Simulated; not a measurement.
# B2IrRh (built on the sites of a database entry of BRh): from the cell to its phonons

Wanted: phonon frequencies of B2IrRh (built on the sites of a database entry of BRh) and what follows from them.

Method: DFT PBEsol, scalar-relativistic, plane waves, PAW.

The structure was built from a prototype and need not be the compound's stable phase.

**1. Starting point**

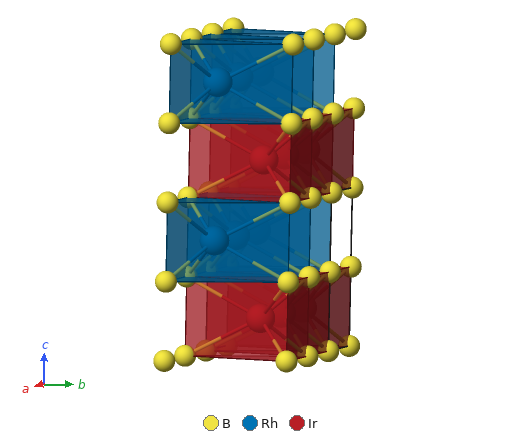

Start, viewed slightly off an axis; boron yellow, rhodium blue, iridium red. 3×1×2 cells are drawn. Bonds to atoms that aren't drawn are left out. Some periodic images of atoms are drawn too.

**2. Bringing the structure to rest**

The cell and atoms are relaxed, since residual forces and stress would shift the frequencies.

The input, input.yaml:

```yaml
crystal:
  lattice:
    - [3.36922, 0.0, 0.0]
    - [-1.68461, 2.91783, 0.0]
    - [0.0, 0.0, 4.08616]
  atoms:
    - { symbol: B, position: [0.0, 0.0, 0.0] }
    - { symbol: B, position: [0.0, 0.0, 0.5] }
    - { symbol: Rh, position: [0.66666667, 0.33333333, 0.75] }
    - { symbol: Ir, position: [0.33333333, 0.66666667, 0.25] }
kpoints:
  mp_grid: { grid: [15, 15, 10] }
hamiltonian:
  xc: pbesol
scf:
  occupations: { method: gaussian, width: 0.1 }
output:
  forces: true
  stress: true
  eigenvalues: true
relax:
  adjacent_minimum: "off"
  f_tol: 0.005
  max_steps: 80
  cell: { stress_tol: 0.05 }
```

Started as:

```sh
$ dft run input.yaml --threads 8 --pin off --max-ram 14336MiB --backend cpu --events-out ev --progress --plain --runs-dir out
```

Numbers of over 12 decimals in the logs are rounded to 6 here.

Log:

```text
Engine: dft, x86_64-unknown-linux-gnu
Pseudopotentials: kind: paw
Pseudopotential: B, paw, valence charge 3, recommended cutoff 420 eV (normal), B.paw
Pseudopotential: Rh, paw, valence charge 17, recommended cutoff 420 eV (normal), Rh.paw
Pseudopotential: Ir, paw, valence charge 17, recommended cutoff 420 eV (normal), Ir.paw
Functional definition: PBEsol
  exchange = pbesol_x
  correlation = pbesol_c
Crystal: 4 atoms, lattice volume = 40.170 Å³
Basis set: ecut = 420 eV, 793 PW (Γ), exchange–correlation on 48×48×60 points (8 copies of the dense FFT grid, shifted against one another)
Bands: 24, of which v1, the nominal top of the filled ones, is band 20 counted from 1 (19 counted from 0)
Symmetry: 12 space group operations
Space group: P-6m2 (ITA 187), of the structure as read, at distance tolerance 3.4e-5 Å
k-points: 162 of 2250 (time reversal used)
Non-local potential: B, projectors of the file, l = 0: 2, l = 1: 2, l = 2: 1
Non-local potential: Rh, projectors of the file, l = 0: 3, l = 1: 2, l = 2: 2, l = 3: 1
Non-local potential: Ir, projectors of the file, l = 0: 3, l = 1: 2, l = 2: 2, l = 3: 1
PAW form: soft (Blöchl's): semilocal exchange-correlation on the pseudo side does not see the compensation charge
PAW frozen core: B, regenerated for the run's functional, and the local potential with it (the file was generated under x = pbe(κ = 0.804, μ = 0.219515), c = pbe(β = 0.066725))
PAW frozen core: Rh, regenerated for the run's functional, and the local potential with it (the file was generated under x = pbe(κ = 0.804, μ = 0.219515), c = pbe(β = 0.066725))
PAW frozen core: Ir, regenerated for the run's functional, and the local potential with it (the file was generated under x = pbe(κ = 0.804, μ = 0.219515), c = pbe(β = 0.066725))
PAW one-centre angular grid: B, 110 points (default); XC on 64 Gauss nodes
PAW one-centre angular grid: Rh, 590 points (default); XC on 64 Gauss nodes
PAW one-centre angular grid: Ir, 590 points (default); XC on 64 Gauss nodes
Initial density: superposition of atomic densities (neutral atoms: chi_scale 0, normalization atom), corrected by the library's trained network
Initial wavefunctions: pseudopotential atomic-orbital guess
Functional: x = pbesol(κ = 0.804, μ = 0.123457), c = pbesol(β = 0.046)
SCF iter   1: F=—  HF=-18444.443265 eV  |F-HF|=—  |Δ(HF+E_count)|=         —  Δρ=9.04e-3  dr2=3.90e-2  ethr=1.77e-3  ⟨swp⟩=5.5  Hψ=15514  notcnv=0
preconditioner: auto → Kerker (q_TF=auto, 2.726 Å⁻¹)  [metal: Δε(μ)=0.046 eV  Ē_g=8.041 eV  σ=0.100 eV  W_gap=0.25  n_scr=20 (ndim 8)  ℏωp=28.7 eV  f_vac=0.000  D(μ)=0.50/eV (n_scr^D=0)]
SCF iter   2: F=—  HF=-18444.437254 eV  |F-HF|=—  |Δ(HF+E_count)|=   6.01e-3  Δρ=4.97e-3  dr2=1.26e-2  ethr=9.76e-5  ⟨swp⟩=1.0  Hψ=5187  notcnv=0
SCF iter   3: F=—  HF=-18444.433819 eV  |F-HF|=—  |Δ(HF+E_count)|=   3.43e-3  Δρ=7.08e-4  dr2=3.43e-4  ethr=3.15e-5  ⟨swp⟩=2.0  Hψ=5351  notcnv=0
SCF iter   4: F=—  HF=-18444.433706 eV  |F-HF|=—  |Δ(HF+E_count)|=   1.14e-4  Δρ=1.83e-4  dr2=1.64e-5  ethr=8.57e-7  ⟨swp⟩=2.0  Hψ=5666  notcnv=0
SCF iter   5: F=—  HF=-18444.433714 eV  |F-HF|=—  |Δ(HF+E_count)|=   8.04e-6  Δρ=4.65e-5  dr2=1.19e-6  ethr=4.11e-8  ⟨swp⟩=2.2  Hψ=5535  notcnv=0
SCF iter   6: F=-18444.433713 eV  HF=-18444.433713 eV  |F-HF|=1.52e-8  |Δ(HF+E_count)|=   1.99e-7  Δρ=8.87e-6  dr2=3.65e-8  ethr=2.50e-10  ⟨swp⟩=6.0  Hψ=16342  notcnv=0
SCF 1 converged in 6 iterations: F = -18444.433713 eV  dr2 = 3.65e-8
  greatest PAW one-centre occupation: 1.000 electrons in one spin orbital (limit 2), on the Ir atom at site 3 (counted from 0), in its partial waves of l = 0
relax step   1: F+E_penalty+E_count = -18444.43371336 eV  Δ(F+E_penalty+E_count) = +0.000e0 eV  max|allowed force component| = 3.489e-1 eV/Å  Δτ_max = 0.0000 Å  P = +4.217 GPa  Ω = 40.170 Å³  (6 SCF iters, dr2 threshold 1.00e-7 eV, accepted)
Crystal: 4 atoms, lattice volume = 40.723 Å³
Initial density: handed on by an earlier stage of this run
Initial wavefunctions: those handed on with the density
iter 1 solved again at ethr=1.82e-5 eV; its pass at ethr=3.10e-3 eV (dr2=7.29e-3 eV) is discarded
SCF iter   1: F=—  HF=-18444.451144 eV  |F-HF|=—  |Δ(HF+E_count)|=         —  Δρ=3.60e-3  dr2=7.57e-3  ethr=1.82e-5  ⟨swp⟩=2.0  Hψ=19823  notcnv=0
preconditioner: auto → Kerker (q_TF=auto, 2.720 Å⁻¹)  [metal: Δε(μ)=0.048 eV  Ē_g=7.909 eV  σ=0.100 eV  W_gap=0.26  n_scr=20 (ndim 8)  ℏωp=28.5 eV  f_vac=0.000  D(μ)=0.53/eV (n_scr^D=0)]
SCF iter   2: F=—  HF=-18444.449968 eV  |F-HF|=—  |Δ(HF+E_count)|=   1.18e-3  Δρ=1.83e-3  dr2=2.00e-3  ethr=1.82e-5  ⟨swp⟩=1.0  Hψ=3888  notcnv=0
SCF iter   3: F=—  HF=-18444.449445 eV  |F-HF|=—  |Δ(HF+E_count)|=   5.23e-4  Δρ=3.29e-4  dr2=6.75e-5  ethr=5.00e-6  ⟨swp⟩=2.1  Hψ=5104  notcnv=0
SCF iter   4: F=—  HF=-18444.449429 eV  |F-HF|=—  |Δ(HF+E_count)|=   1.57e-5  Δρ=6.77e-5  dr2=1.73e-6  ethr=1.69e-7  ⟨swp⟩=2.0  Hψ=5361  notcnv=0
iter 5 did not close the SCF: its close was put off for the readings that it lacked (scf_convergence_deferred on its scf_iter line)
SCF iter   5: F=-18444.449429 eV  HF=-18444.449429 eV  |F-HF|=2.97e-8  |Δ(HF+E_count)|=   2.19e-7  Δρ=1.76e-5  dr2=1.07e-7  ethr=4.33e-9  ⟨swp⟩=2.0  Hψ=5630  notcnv=0
SCF iter   6: F=-18444.449429 eV  HF=-18444.449429 eV  |F-HF|=3.37e-9  |Δ(HF+E_count)|=   7.19e-9  Δρ=4.58e-6  dr2=7.50e-9  ethr=2.68e-10  ⟨swp⟩=1.8  Hψ=12409  notcnv=0
SCF 2 converged in 6 iterations: F = -18444.449429 eV  dr2 = 7.50e-9
relax step   2: F+E_penalty+E_count = -18444.44942905 eV  Δ(F+E_penalty+E_count) = -1.572e-2 eV  max|allowed force component| = 2.453e-1 eV/Å  Δτ_max = 0.0080 Å  P = -0.555 GPa  Ω = 40.723 Å³  energy of the carried Pulay correction = -5.459e-4 eV  (6 SCF iters, dr2 threshold 4.00e-7 eV, accepted)
Crystal: 4 atoms, lattice volume = 40.648 Å³
iter 1 solved again at ethr=5.61e-6 eV; its pass at ethr=3.10e-3 eV (dr2=2.25e-3 eV) is discarded
SCF iter   1: F=—  HF=-18444.456408 eV  |F-HF|=—  |Δ(HF+E_count)|=         —  Δρ=2.56e-3  dr2=2.01e-3  ethr=5.61e-6  ⟨swp⟩=2.0  Hψ=22908  notcnv=0
preconditioner: auto → Kerker (q_TF=auto, 2.721 Å⁻¹)  [metal: Δε(μ)=0.020 eV  Ē_g=7.906 eV  σ=0.100 eV  W_gap=0.11  n_scr=20 (ndim 8)  ℏωp=28.5 eV  f_vac=0.000  D(μ)=0.48/eV (n_scr^D=0)]
SCF iter   2: F=—  HF=-18444.455971 eV  |F-HF|=—  |Δ(HF+E_count)|=   4.36e-4  Δρ=1.39e-3  dr2=6.86e-4  ethr=5.02e-6  ⟨swp⟩=1.0  Hψ=3888  notcnv=0
SCF iter   3: F=—  HF=-18444.455735 eV  |F-HF|=—  |Δ(HF+E_count)|=   2.36e-4  Δρ=1.94e-4  dr2=2.87e-5  ethr=1.72e-6  ⟨swp⟩=2.0  Hψ=5560  notcnv=0
SCF iter   4: F=—  HF=-18444.455732 eV  |F-HF|=—  |Δ(HF+E_count)|=   3.11e-6  Δρ=3.83e-5  dr2=7.51e-7  ethr=7.18e-8  ⟨swp⟩=2.0  Hψ=5532  notcnv=0
iter 5 did not close the SCF: its close was put off for the readings that it lacked (scf_convergence_deferred on its scf_iter line)
SCF iter   5: F=-18444.455731 eV  HF=-18444.455731 eV  |F-HF|=2.23e-8  |Δ(HF+E_count)|=   1.81e-7  Δρ=8.43e-6  dr2=3.70e-8  ethr=1.88e-9  ⟨swp⟩=2.0  Hψ=5704  notcnv=0
SCF iter   6: F=-18444.455731 eV  HF=-18444.455731 eV  |F-HF|=1.40e-9  |Δ(HF+E_count)|=   6.34e-9  Δρ=2.17e-6  dr2=2.55e-9  ethr=9.25e-11  ⟨swp⟩=1.9  Hψ=11614  notcnv=0
SCF 3 converged in 6 iterations: F = -18444.455731 eV  dr2 = 2.55e-9
relax step   3: F+E_penalty+E_count = -18444.45573134 eV  Δ(F+E_penalty+E_count) = -6.302e-3 eV  max|allowed force component| = 4.887e-2 eV/Å  Δτ_max = 0.0123 Å  P = -0.248 GPa  Ω = 40.648 Å³  energy of the carried Pulay correction = -4.730e-4 eV  (6 SCF iters, dr2 threshold 4.00e-7 eV, accepted)
[...]
relax step   4: F+E_penalty+E_count = -18444.45592162 eV  Δ(F+E_penalty+E_count) = -1.903e-4 eV  max|allowed force component| = 5.661e-3 eV/Å  Δτ_max = 0.0027 Å  P = -0.004 GPa  Ω = 40.621 Å³  energy of the carried Pulay correction = -4.460e-4 eV  (6 SCF iters, dr2 threshold 1.57e-7 eV, accepted)
[...]
relax step   5: F+E_penalty+E_count = -18444.45592660 eV  Δ(F+E_penalty+E_count) = -4.980e-6 eV  max|allowed force component| = 1.204e-4 eV/Å  Δτ_max = 0.0005 Å  P = -0.001 GPa  Ω = 40.624 Å³  energy of the carried Pulay correction = -4.494e-4 eV  (6 SCF iters, dr2 threshold 7.29e-9 eV, accepted)
Basis set: ecut = 420 eV, 793 PW (Γ), exchange–correlation on 48×48×54 points (8 copies of the dense FFT grid, shifted against one another)
Initial wavefunctions: pseudopotential atomic-orbital guess (no wavefunctions were taken with the density)
iter 1 solved again at ethr=8.89e-8 eV; its pass at ethr=3.10e-3 eV (dr2=3.55e-5 eV) is discarded
SCF iter   1: F=—  HF=-18444.456541 eV  |F-HF|=—  |Δ(HF+E_count)|=         —  Δρ=2.70e-4  dr2=8.31e-7  ethr=8.89e-8  ⟨swp⟩=3.3  Hψ=25388  notcnv=0
preconditioner: auto → Kerker (q_TF=auto, 2.721 Å⁻¹)  [metal: Δε(μ)=0.016 eV  Ē_g=7.912 eV  σ=0.100 eV  W_gap=0.09  n_scr=20 (ndim 8)  ℏωp=28.5 eV  f_vac=0.000  D(μ)=0.49/eV (n_scr^D=0)]
SCF iter   2: F=—  HF=-18444.456552 eV  |F-HF|=—  |Δ(HF+E_count)|=   1.11e-5  Δρ=1.37e-4  dr2=2.09e-7  ethr=2.08e-9  ⟨swp⟩=2.0  Hψ=4887  notcnv=0
SCF iter   3: F=—  HF=-18444.456556 eV  |F-HF|=—  |Δ(HF+E_count)|=   3.75e-6  Δρ=3.15e-6  dr2=5.24e-10  ethr=5.22e-10  ⟨swp⟩=1.0  Hψ=3888  notcnv=0
iter 4 did not close the SCF: its close was put off for the readings that it lacked (scf_convergence_deferred on its scf_iter line)
SCF iter   4: F=-18444.456556 eV  HF=-18444.456556 eV  |F-HF|=7.28e-12  |Δ(HF+E_count)|=   1.23e-9  Δρ=4.12e-7  dr2=2.55e-11  ethr=1.31e-12  ⟨swp⟩=2.0  Hψ=7141  notcnv=0
iter 5 did not close the SCF: its close was put off for the readings that it lacked (scf_convergence_deferred on its scf_iter line)
SCF iter   5: F=-18444.456556 eV  HF=-18444.456556 eV  |F-HF|=7.28e-12  |Δ(HF+E_count)|=    0.00e0  Δρ=8.94e-8  dr2=1.22e-12  ethr=1.00e-12  ⟨swp⟩=1.0  Hψ=3888  notcnv=0
iter 6 did not close the SCF: its close was put off for the readings that it lacked (scf_convergence_deferred on its scf_iter line)
SCF iter   6: F=-18444.456556 eV  HF=-18444.456556 eV  |F-HF|=0.00e0  |Δ(HF+E_count)|=    0.00e0  Δρ=1.81e-8  dr2=1.14e-13  ethr=1.00e-12  ⟨swp⟩=1.0  Hψ=3888  notcnv=0
iter 7 did not close the SCF: its close was put off for the readings that it lacked (scf_convergence_deferred on its scf_iter line)
SCF iter   7: F=-18444.456556 eV  HF=-18444.456556 eV  |F-HF|=0.00e0  |Δ(HF+E_count)|=    0.00e0  Δρ=4.74e-9  dr2=1.31e-14  ethr=1.00e-12  ⟨swp⟩=1.0  Hψ=3888  notcnv=0
SCF iter   8: F=-18444.456556 eV  HF=-18444.456556 eV  |F-HF|=7.28e-12  |Δ(HF+E_count)|=  3.64e-12  Δρ=1.50e-9  dr2=6.99e-16  ethr=1.00e-12  ⟨swp⟩=1.2  Hψ=8487  notcnv=0
SCF 6 converged in 8 iterations: F = -18444.456556 eV  dr2 = 6.99e-16
relax step   6: F+E_penalty+E_count = -18444.45655622 eV  Δ(F+E_penalty+E_count) = -6.296e-4 eV  max|allowed force component| = 2.791e-4 eV/Å  Δτ_max = 0.0000 Å  P = +0.004 GPa  Ω = 40.624 Å³  stress off target by 3.35e-2 GPa  SCF on the basis re-selected at this cell (its energy is not comparable with the rows above)  (8 SCF iters)
basis re-selected at this cell: Δ(F+E_penalty+E_count) = -6.296e-4 eV, ΔP = +0.005 GPa vs the last step (what re-selecting the basis moved, of the pressure what is left beyond the Pulay correction that the steps carried, after the strain that the cell walked since its last selection, with what the two solves' SCF thresholds leave and, on support functions, any second-order correction that the steps lacked; it is no measure of the basis error at this ecutwfc). The dense FFT grid was sized anew with the basis: this SCF ran on 24×24×27 points, the steps before it on 24×24×30, so part of this shift can come from that change (see relax.cell in the input reference). [rest of the remark cut]
SCF converged after 8 iterations
Free energy (F): -18444.456556 eV
Harris-Foulkes:  -18444.456556 eV  (|F-HF|=7.28e-12)
Internal energy: -18444.454131 eV  (E = F + TS)
E sigma→0 (E₀):  -18444.455344 eV
Entropy (-TS):   -0.002425 eV (-0.606 meV/atom)
Fermi energy:    20.584949 eV
--- Per-component energies (eV) ---
  E_band       = -221.696477
  E_kinetic    = 1298.163642
  E_local      = -3160.836519  (includes V_loc(G=0)·N_el)
  E_nonlocal   = 455.764915
  E_hartree    = 1177.490748
  E_xc         = -553.099134
  E_vxc        = -656.586448  (∫ρ·V_xc dr)
  E_paw        = -12764.512517  (= ΣΔE_a)
  E_vpaw       = -513.184430  (= ΣTr[D̂ρ^β])
  E_aug_tail   = 0.000867  (compensation charges beyond the density's cutoff)
  E_ewald      = -4897.997040
  E_core_change = 0.570906  (= ΣΔE_core)
  E_smearing   = -0.002425  (= −TS)
  E_closure    = 0.000000  (closes the sum)
  Σ components = -18444.456556   (vs F -18444.456556, Δ=0.00e0)
--- Forces (eV/Å), atoms counted from 1 ---
  atom   1  B     -0.00000000    -0.00000000    -0.00027908
  atom   2  B     -0.00000000    -0.00000000     0.00027908
  atom   3  Rh    -0.00000000    -0.00000000     0.00000000
  atom   4  Ir     0.00000000     0.00000000     0.00000000
  max |Σ_I F_I| component: 1.02e-16 eV/Å
--- Stress (GPa, compression-positive) ---
        0.023058      -0.000000      -0.000000
       -0.000000       0.023058      -0.000000
       -0.000000      -0.000000      -0.033546
  P = ⅓ Tr σ = 0.0042 GPa (0.042 kbar)
--- Band table (eV; the first three rows and the last of 162) ---
  k-point 0: bands = [... 16 lower, 17.0197, 17.6098, 17.6098, 18.1380, 20.2541, 26.0752, 26.5969, 26.5969]
  k-point 1: bands = [... 16 lower, 16.7526, 18.1225, 18.1689, 18.1689, 20.6147, 25.9847, 26.5246, 26.5246]
  k-point 2: bands = [... 16 lower, 16.9718, 18.0614, 18.8557, 18.8557, 21.5092, 25.7627, 25.9891, 25.9891]
  k-point 161: bands = [... 16 lower, 18.0669, 18.1271, 18.3592, 18.5252, 21.6721, 21.9075, 21.9959, 23.8079]
--- Relaxed structure (5 steps of the walk, 5 accepted, 1 SCFs on fresh bases) ---
  F+E_penalty+E_count = -18444.45655622 eV   max|allowed force component| = 2.791e-4 eV/Å   (the final SCF, on the basis selected at the relaxed cell)
  cell:  # Å, volume = 40.6244 Å³
    - [3.410967, 0, 0.0]
    - [-1.705483, 2.953984, 0.0]
    - [0.0, 0.0, 4.031819]
  atoms:
    - { symbol: B, position: [0, 0, 0.00574189] }
    - { symbol: B, position: [0, 0, 0.494258] }
    - { symbol: Rh, position: [0.666667, 0.333333, 0.750000] }
    - { symbol: Ir, position: [0.333333, 0.666667, 0.250000] }
```

It took 9.4 s on 8 threads of AMD EPYC 7B13 (Zen 3), shared host; peak memory 0.65 GiB.

Step by step:

```csv
step,energy less that of the first step (eV),largest force component (eV/Å),pressure (GPa),volume (Å³)
1,0.0000,0.3489,4.22,40.17
2,-0.0157,0.2453,-0.56,40.72
3,-0.0220,0.0489,-0.25,40.65
4,-0.0222,0.0057,0.00,40.62
5,-0.0222,0.0001,0.00,40.62
6*,-0.0228,0.0003,0.00,40.62
```

Relaxation steps marked * repeat the geometry before them on a plane-wave basis chosen anew for their cell, so energy and pressure can jump there.

Forces are held to the 12 operations that the run works with; a distortion that breaks them can't arise in this run.

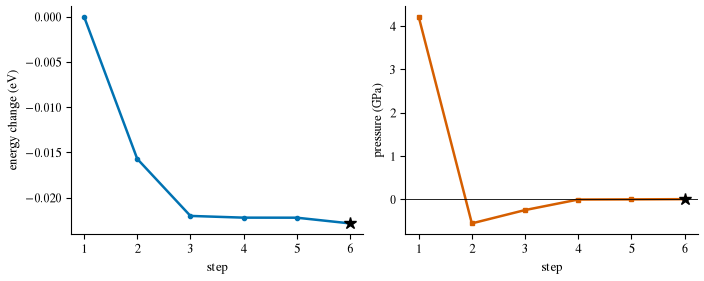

Energy and pressure along the relaxation. Stars mark steps on a basis chosen anew.

```csv
"conventional cell, symmetrised",before,after,change
a (Å),3.369,3.411,+1.2 %
b (Å),3.369,3.411,+1.2 %
c (Å),4.086,4.032,-1.3 %
volume (Å³/atom),10.04,10.16,+1.1 %
```

The atoms that moved most (Å, as changes of fractional coordinates times the final cell):

```csv
atom,dx,dy,dz,length
B2,0.000,0.000,-0.023,0.023
B1,0.000,0.000,0.023,0.023
```

This step gave:

| Property | Result |
| --- | --- |
| pressure | 0.004190 GPa |
| volume per atom | 10.16 Å³ |
| gap on the k-mesh | 0 eV |

In this step the volume went from 10.04 to 10.16 Å³/atom.

**3. Relaxing to small forces for the phonons**

Phonons need a cell at rest on their own settings, so the relaxation is repeated with tight tolerances on forces and stress on the k mesh and occupations of the first response run.

The input, input.yaml:

```yaml
crystal:
  lattice:
    - [3.4109667195, 0.0, 0.0]
    - [-1.7054833598, 2.9539838306, 0.0]
    - [0.0, 0.0, 4.0318187489]
  atoms:
    - { symbol: B, position: [0.0, 0.0, 0.005741887] }
    - { symbol: B, position: [0.0, 0.0, 0.494258113] }
    - { symbol: Rh, position: [0.6666666667, 0.3333333333, 0.75] }
    - { symbol: Ir, position: [0.3333333333, 0.6666666667, 0.25] }
kpoints:
  mp_grid: { grid: [15, 15, 12] }
hamiltonian:
  xc: pbesol
scf:
  occupations: { method: methfessel_paxton, width: 0.2 }
output:
  forces: true
  stress: true
  eigenvalues: true
relax:
  adjacent_minimum: "off"
  f_tol: 0.001
  max_steps: 60
  cell: { stress_tol: 0.01 }
```

Log:

```text
[...]
Crystal: 4 atoms, lattice volume = 40.624 Å³
Basis set: ecut = 420 eV, 793 PW (Γ), exchange–correlation on 48×48×54 points (8 copies of the dense FFT grid, shifted against one another)
Bands: 24, of which v1, the nominal top of the filled ones, is band 20 counted from 1 (19 counted from 0)
Symmetry: 12 space group operations
[...]
k-points: 189 of 2700 (time reversal used)
[...]
--- Relaxed structure (4 steps of the walk, 4 accepted, 2 SCFs on fresh bases) ---
[...]
cell:  # Å, volume = 40.6297 Å³
    - [3.411173, 2.886920180045831e-11, 0]
    - [-1.705586, 2.954162, 0]
    - [0, 0, 4.031860]
  atoms:
    - { symbol: B, position: [0, 0, 0.0057126] }
    - { symbol: B, position: [0, 0, 0.494287] }
    - { symbol: Rh, position: [0.666667, 0.333333, 0.75] }
    - { symbol: Ir, position: [0.333333, 0.666667, 0.25] }
[key lines of the parts left out:]
SCF converged after 4 iterations
Free energy (F): -18444.452933 eV
Fermi energy:    20.574691 eV
P = ⅓ Tr σ = -0.0003 GPa (-0.003 kbar)
```

Wall time 9.3 s (8 threads); peak memory 0.67 GiB.

Little changed from the start: no atom moved by 0.005 Å and no cell edge by 0.1 %.

This step gave:

```yaml
pressure: -3.47e-4 GPa
```

The largest force component left is 0.58 meV/Å and the pressure is 0.000 GPa, within the tolerances set. The cell now holds 10.16 Å³/atom.

(Continued in part 2 of 2.)

[Logs are printed without paths, hosts, clocks, repeated set-up lines and the standing remarks that a program may print on its own settings, such as how far it seeks lower states.]

[Hosts, paths, dates, database ids (printed as entryN), source tags and the programs' standing remarks are cut or masked in the printed files.]
